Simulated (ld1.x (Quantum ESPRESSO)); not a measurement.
```
Element                 : N (Z = 7)
Generator               : ld1.x (Quantum ESPRESSO) 7.5
Type                    : norm-conserving Troullier–Martins (Kleinman–Bylander form)
Functional              : LDA (PZ)
Relativity              : non-relativistic
Frozen core             : [He]
Valence charge          : 5
Reference configuration : 2s2 2p3
Partial waves           : 2s (bound): rc 1.00 bohr; 2p (bound): rc 2.20 bohr
Local potential         : all-electron potential smoothed inside 1.40 bohr (lloc = -2)
Core correction         : a·sin(br)/r model core, default radius (core density twice the valence density)
```

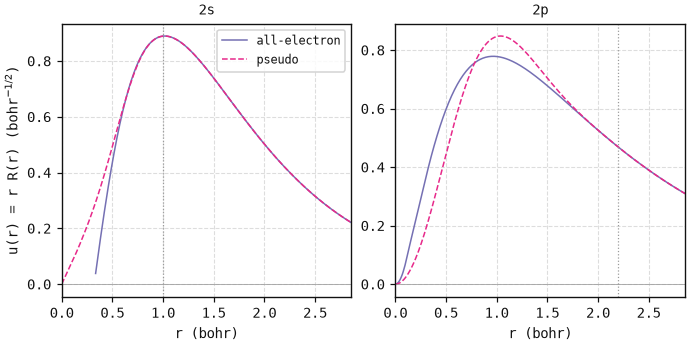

Pseudo-waves (dashed) against the all-electron radial functions (solid). Dotted lines mark the matching radii. The all-electron curves start outside the innermost oscillations, which aren't drawn.

Pseudo-waves: 2s has no node; 2p has no node.

- Cutoffs needed: 50 Ry and 140 Ry (the cutoffs, on a coarse ladder, from which the occupation-weighted sum of valence levels, in a spherical-Bessel basis at the reference potential, stays within 10 and 1 mRy of its value at 400 Ry)
- Ghost test: ghost state below the valence levels: s at -638.9 eV (spherical-Bessel basis up to 400 Ry, 20 bohr box)
- Largest excitation error: +1934 meV (all-electron minus pseudo) for 2s2 2p0, out of 7 test configurations

Cost: the run behind this took 1.4 s of wall time on one thread (processor not recorded).
